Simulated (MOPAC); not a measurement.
## Energy and gradient calculation of CH4O3Si (charge −1)

- system: CH4O3Si, charge −1, multiplicity 2
- method: PM6-D3, unrestricted, dispersion D3, COSMO solvent water (MOPAC 23.2.5)

The geometry is that of the parent species in another charge or spin state. The geometry comes from this level: GFN2-xTB.

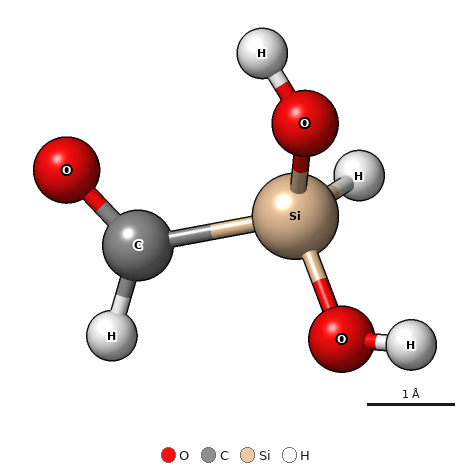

The structure as given in the input (ball-and-stick view, seen at a tilt).

## Input (input.mop)
```
PM6-D3 UHF GRADIENTS 1SCF CHARGE=-1 EPS=78.4 DOUBLET AUX(PRECISION=6) THREADS=1
CH4O3Si, PM6-D3

O     -1.485770     1.575960     0.942190
C     -0.600680     0.776880     1.132640
Si    -0.001460    -0.448060    -0.212080
O      1.480630    -0.865380     0.275430
O      0.117440     0.278230    -1.660100
H     -0.115970     0.738260     2.130340
H     -0.901010    -1.594780    -0.294520
H      2.096970    -1.283880    -0.320300
H     -0.590160     0.822780    -1.993600
```

Run on 1 thread of Intel Xeon @ 2.90GHz (Ice Lake), 192 GiB of memory available, shared host.

Launch command:
```bash
mopac input.mop
```

## Log
```
MOPAC v23.2.5
PM6-D3 CALCULATION RESULTS

 *  PM6-D3     - CORRECT DISPERSION USING D3 METHOD
 *  DOUBLET    - SPIN STATE DEFINED AS A DOUBLET
 *  UHF        - UNRESTRICTED HARTREE-FOCK CALCULATION
 *
 *
 *
 *                 CHARGE ON SYSTEM = -1
 *
 *
 *
 *  EPS=78.4   - USE COSMO IMPLICIT SOLVATION MODEL
 *  1SCF       - DO 1 SCF AND THEN STOP
 *  THREADS=1  - MULTI-THREADING NOT USED
 *  AUX        - OUTPUT AUXILIARY INFORMATION
 *  GRADIENTS  - ALL GRADIENTS TO BE PRINTED
PM6-D3 UHF GRADIENTS 1SCF CHARGE=-1 EPS=78.4 DOUBLET AUX(PRECISION=6) THREADS=1
 CH4O3Si, PM6-D3

   ATOM   CHEMICAL          X               Y               Z
  NUMBER   SYMBOL      (ANGSTROMS)     (ANGSTROMS)     (ANGSTROMS)

     1       O         -1.48577000  *   1.57596000  *   0.94219000  *
     2       C         -0.60068000  *   0.77688000  *   1.13264000  *
     3      Si         -0.00146000  *  -0.44806000  *  -0.21208000  *
     4       O          1.48063000  *  -0.86538000  *   0.27543000  *
     5       O          0.11744000  *   0.27823000  *  -1.66010000  *
     6       H         -0.11597000  *   0.73826000  *   2.13034000  *
     7       H         -0.90101000  *  -1.59478000  *  -0.29452000  *
     8       H          2.09697000  *  -1.28388000  *  -0.32030000  *
     9       H         -0.59016000  *   0.82278000  *  -1.99360000  *

          CARTESIAN COORDINATES

    NO.       ATOM           X           Y           Z

     1         O         -1.4858      1.5760      0.9422
     2         C         -0.6007      0.7769      1.1326
     3        Si         -0.0015     -0.4481     -0.2121
     4         O          1.4806     -0.8654      0.2754
     5         O          0.1174      0.2782     -1.6601
     6         H         -0.1160      0.7383      2.1303
     7         H         -0.9010     -1.5948     -0.2945
     8         H          2.0970     -1.2839     -0.3203
     9         H         -0.5902      0.8228     -1.9936

           Empirical Formula: C H4 O3 Si  =     9 atoms

      MOLECULAR POINT GROUP   :   C1

 DOUBLET STATE CALCULATION

          UHF CALCULATION, NO. OF ALPHA ELECTRONS =   16
                           NO. OF BETA  ELECTRONS =   15

 -------------------------------------------------------------------------------
 PM6-D3 UHF GRADIENTS 1SCF CHARGE=-1 EPS=78.4 DOUBLET AUX(PRECISION=6) THREADS=1
 CH4O3Si, PM6-D3

     1SCF WAS SPECIFIED, SO BFGS WAS NOT USED
     SCF FIELD WAS ACHIEVED

                              PM6-D3 CALCULATION

          FINAL HEAT OF FORMATION =       -260.97043 KCAL/MOL =   -1091.90027 KJ/MOL
          VAN DER WAALS AREA      =        115.78 SQUARE ANGSTROMS

          DIELECTRIC ENERGY       =         -3.52595 EV
          COSMO AREA              =        115.78 SQUARE ANGSTROMS
          COSMO VOLUME            =        103.64 CUBIC ANGSTROMS

          GRADIENT NORM           =        203.63825          =       67.87942 PER ATOM
          IONIZATION POTENTIAL    =          6.724154 EV
          ALPHA SOMO LUMO (EV)    =         -6.724  0.168
          BETA  SOMO LUMO (EV)    =         -7.966 -0.023
          NO. OF ALPHA ELECTRONS  =         16
          NO. OF BETA  ELECTRONS  =         15
          MOLECULAR WEIGHT        =         92.1263         POINT GROUP:  C1

          MOLECULAR DIMENSIONS (Angstroms)

            Atom       Atom       Distance
            H     8    O     1     4.75485
            H     6    H     9     4.09477
            H     6    H     7     2.19084

          SCF CALCULATIONS        =          2

          WALL-CLOCK TIME         =      0.031 SECONDS
          COMPUTATION TIME        =      0.028 SECONDS

          LARGEST ATOMIC GRADIENTS

          Atom     Label                     Cartesian Gradients           Cartesian Coordinates       |Gradient|
                                           X          Y          Z        X          Y          Z

             2       C                 -93.566    108.867     13.168   -0.60068    0.77688    1.13264    144.153
             1       O                  86.872    -83.734     11.732   -1.48577    1.57596    0.94219    121.226
             3      Si                  25.763    -35.743    -51.785   -0.00146   -0.44806   -0.21208     67.992
             8       H                 -19.215      5.278     -6.515    2.09697   -1.28388   -0.32030     20.965
             9       H                   0.384     -9.562     15.358   -0.59016    0.82278   -1.99360     18.095
             4       O                   0.705     11.344     12.551    1.48063   -0.86538    0.27543     16.933
             5       O                   9.085      6.983     -3.123    0.11744    0.27823   -1.66010     11.876
             7       H                 -10.336     -4.677      2.370   -0.90101   -1.59478   -0.29452     11.589
             6       H                   0.309      1.244      6.245   -0.11597    0.73826    2.13034      6.375

       FINAL  POINT  AND  DERIVATIVES

   PARAMETER     ATOM    TYPE            VALUE        GRADIENT
      1          1  O    CARTESIAN X    -1.485770     86.872225  KCAL/ANGSTROM
      2          1  O    CARTESIAN Y     1.575960    -83.734253  KCAL/ANGSTROM
      3          1  O    CARTESIAN Z     0.942190     11.732094  KCAL/ANGSTROM
      4          2  C    CARTESIAN X    -0.600680    -93.566271  KCAL/ANGSTROM
      5          2  C    CARTESIAN Y     0.776880    108.866928  KCAL/ANGSTROM
      6          2  C    CARTESIAN Z     1.132640     13.167546  KCAL/ANGSTROM
      7          3 Si    CARTESIAN X    -0.001460     25.762568  KCAL/ANGSTROM
      8          3 Si    CARTESIAN Y    -0.448060    -35.742890  KCAL/ANGSTROM
      9          3 Si    CARTESIAN Z    -0.212080    -51.785192  KCAL/ANGSTROM
     10          4  O    CARTESIAN X     1.480630      0.705112  KCAL/ANGSTROM
     11          4  O    CARTESIAN Y    -0.865380     11.344310  KCAL/ANGSTROM
     12          4  O    CARTESIAN Z     0.275430     12.550830  KCAL/ANGSTROM
     13          5  O    CARTESIAN X     0.117440      9.084768  KCAL/ANGSTROM
     14          5  O    CARTESIAN Y     0.278230      6.983310  KCAL/ANGSTROM
     15          5  O    CARTESIAN Z    -1.660100     -3.122658  KCAL/ANGSTROM
     16          6  H    CARTESIAN X    -0.115970      0.308641  KCAL/ANGSTROM
     17          6  H    CARTESIAN Y     0.738260      1.243734  KCAL/ANGSTROM
     18          6  H    CARTESIAN Z     2.130340      6.244926  KCAL/ANGSTROM
     19          7  H    CARTESIAN X    -0.901010    -10.335809  KCAL/ANGSTROM
     20          7  H    CARTESIAN Y    -1.594780     -4.676621  KCAL/ANGSTROM
     21          7  H    CARTESIAN Z    -0.294520      2.369889  KCAL/ANGSTROM
     22          8  H    CARTESIAN X     2.096970    -19.214866  KCAL/ANGSTROM
     23          8  H    CARTESIAN Y    -1.283880      5.277681  KCAL/ANGSTROM
     24          8  H    CARTESIAN Z    -0.320300     -6.515129  KCAL/ANGSTROM
     25          9  H    CARTESIAN X    -0.590160      0.383632  KCAL/ANGSTROM
     26          9  H    CARTESIAN Y     0.822780     -9.562199  KCAL/ANGSTROM
     27          9  H    CARTESIAN Z    -1.993600     15.357694  KCAL/ANGSTROM

   ATOM   CHEMICAL          X               Y               Z
  NUMBER   SYMBOL      (ANGSTROMS)     (ANGSTROMS)     (ANGSTROMS)

     1       O         -1.48577000  *   1.57596000  *   0.94219000  *
     2       C         -0.60068000  *   0.77688000  *   1.13264000  *
     3      Si         -0.00146000  *  -0.44806000  *  -0.21208000  *
     4       O          1.48063000  *  -0.86538000  *   0.27543000  *
     5       O          0.11744000  *   0.27823000  *  -1.66010000  *
     6       H         -0.11597000  *   0.73826000  *   2.13034000  *
     7       H         -0.90101000  *  -1.59478000  *  -0.29452000  *
     8       H          2.09697000  *  -1.28388000  *  -0.32030000  *
     9       H         -0.59016000  *   0.82278000  *  -1.99360000  *

                             CARTESIAN COORDINATES

   1    O       -1.485770000     1.575960000     0.942190000
   2    C       -0.600680000     0.776880000     1.132640000
   3   Si       -0.001460000    -0.448060000    -0.212080000
   4    O        1.480630000    -0.865380000     0.275430000
   5    O        0.117440000     0.278230000    -1.660100000
   6    H       -0.115970000     0.738260000     2.130340000
   7    H       -0.901010000    -1.594780000    -0.294520000
   8    H        2.096970000    -1.283880000    -0.320300000
   9    H       -0.590160000     0.822780000    -1.993600000

           Empirical Formula: C H4 O3 Si  =     9 atoms

      MOLECULAR POINT GROUP   :   C1

          ALPHA EIGENVALUES
 -30.62448 -30.24287 -29.98173 -21.32161 -19.31215 -18.64372 -16.06410 -14.89188
 -14.27869 -14.17546 -13.91993 -13.41666 -13.10658 -11.85904  -8.33387  -6.72415
   0.16819   0.42929   1.20116   1.36162   1.81972   2.16060   4.24404   4.46844
   4.78596   5.51946   5.72791   6.06306   6.42433

           BETA EIGENVALUES
 -30.55890 -30.23714 -29.24292 -20.92759 -19.19841 -18.57009 -15.92176 -14.64125
 -14.16452 -13.85443 -13.39003 -12.92429 -12.59234 -11.75910  -7.96597  -0.02268
   0.34050   1.05798   1.28302   1.68441   2.12338   3.18238   4.25897   4.57830
   4.78499   5.52306   5.73159   6.56023   6.71915

              NET ATOMIC CHARGES AND DIPOLE CONTRIBUTIONS

  ATOM NO.   TYPE          CHARGE      No. of ELECS.   s-Pop       p-Pop       d-Pop
    1          O          -0.814133        6.8141     1.81861     4.99553
    2          C          -0.069669        4.0697     1.10513     2.96454
    3         Si           0.032990        3.9670     1.10741     1.41462     1.44497
    4          O          -0.507624        6.5076     1.65337     4.85425
    5          O          -0.544050        6.5440     1.65585     4.88820
    6          H           0.068638        0.9314     0.93136
    7          H           0.057374        0.9426     0.94263
    8          H           0.383890        0.6161     0.61611
    9          H           0.392583        0.6074     0.60742
 DIPOLE           X         Y         Z       TOTAL
 POINT-CHG.     4.302    -5.537    -4.155     8.150
 HYBRID         0.492     0.677    -0.724     1.107
 SUM            4.794    -4.859    -4.879     8.391

          ATOMIC ORBITAL ELECTRON POPULATIONS

     Atom    s        px        py        pz      x^2-y^2     xz        z^2       yz        xy
    1  O   1.81861   1.52851   1.57368   1.89334
    2  C   1.10513   0.95385   0.98850   1.02218
    3 Si   1.10741   0.41160   0.58704   0.41599   0.24078   0.22780   0.28900   0.31932   0.36807
    4  O   1.65337   1.52151   1.70170   1.63104
    5  O   1.65585   1.60212   1.64069   1.64539
    6  H   0.93136
    7  H   0.94263
    8  H   0.61611
    9  H   0.60742

                    (SZ)    =    0.500000
                    (S**2)  =    0.752598

          ATOMIC ORBITAL SPIN POPULATIONS

    Atom   Total    s     px     py     pz   x^2-y^2  xz     z^2    yz     xy
         Atomic
    1  O  0.2766  0.010  0.115  0.129  0.023
    2  C  0.5752  0.011  0.241  0.259  0.064
    3 Si  0.1757 -0.005  0.026  0.004  0.016  0.063  0.037  0.012  0.022  0.001
    4  O  0.0008  0.000 -0.001  0.001  0.000
    5  O  0.0008  0.001 -0.000  0.000  0.000
    6  H -0.0231 -0.023
    7  H -0.0055 -0.005
    8  H -0.0004 -0.000
    9  H -0.0002 -0.000

 *                    *
 * JOB ENDED NORMALLY *
 *                    *

 TOTAL JOB TIME:             0.04 SECONDS

 == MOPAC DONE ==
```

## Summary

```csv
quantity,value
outcome,converged
heat of formation,−260.97 kcal/mol
basis functions,29
largest force,6.251 eV/Å
⟨S²⟩,0.753
peak memory,0.071 GiB
```

## Notes

MOPAC's energies along a path are heats of formation.
